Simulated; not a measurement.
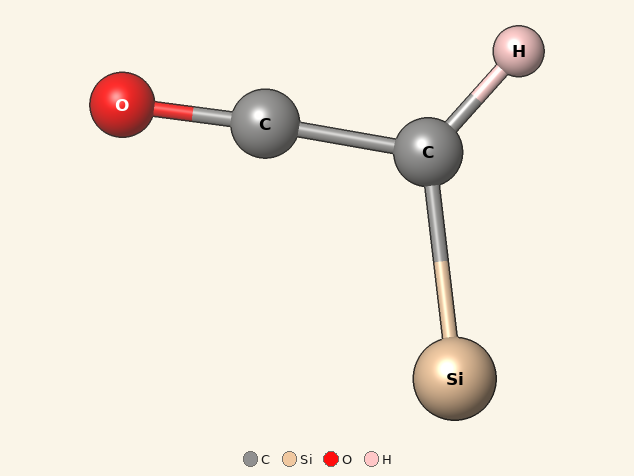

All atoms lie in one plane, which faces the viewer. State: neutral, doublet. The computed structure is the end point of a PBE0-D4/def2-TZVP optimisation. No frequency run is at hand to confirm it as a minimum.

List the symmetry elements and name the point group.

It has 1 mirror plane, so the point group is Cs. The group has 2 operations. The geometry is achiral, and symmetry allows a dipole moment.

The PBE0-D4/def2-TZVP run behind this (5 atoms in its input) took 29 s (wall time) on 2 threads of Intel Xeon 6975P-C. The host was shared, so the time is rough. The program was a development build.
